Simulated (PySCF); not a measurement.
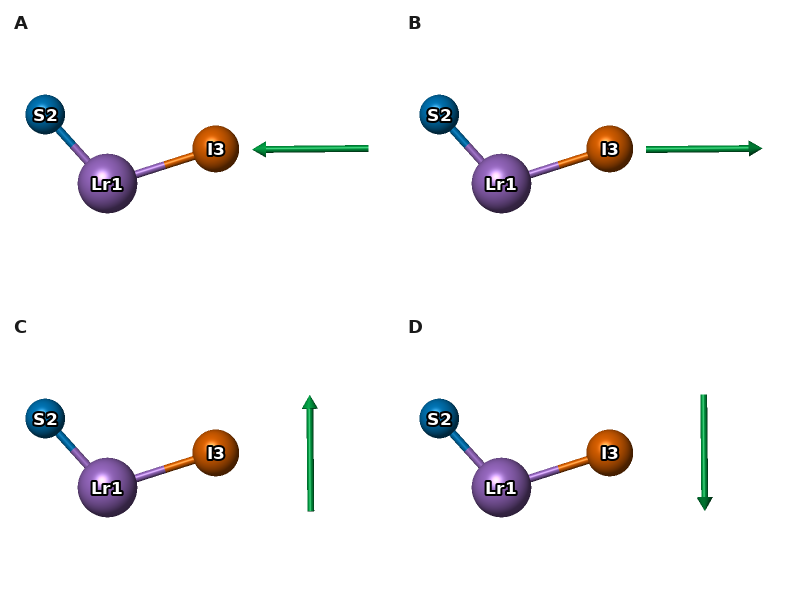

The same molecule four times, each with an arrow. The species is neutral and a spin singlet. The computed structure is the end point of a B3LYP/RSC97/def2-SVP with core potentials optimisation. Method: RKS-based B3LYP, Lr Stuttgart RSC 1997 with ECP60, S def2-SVP, I def2-SVP with ECP28; scalar-relativistic core potentials; density fitting (PySCF 2.14.0).

### Which arrow points along the dipole moment, from the negative to the positive end?

D. The dipole moment is 6.69 D; it points from the side of S2 to the side of Lr1 (the outermost atoms at the two ends).

The search tried a few shapes and spins; others may lie lower.

The PySCF run behind this (3 atoms in its input) took 77 s (wall time) on 4 threads (processor not recorded).
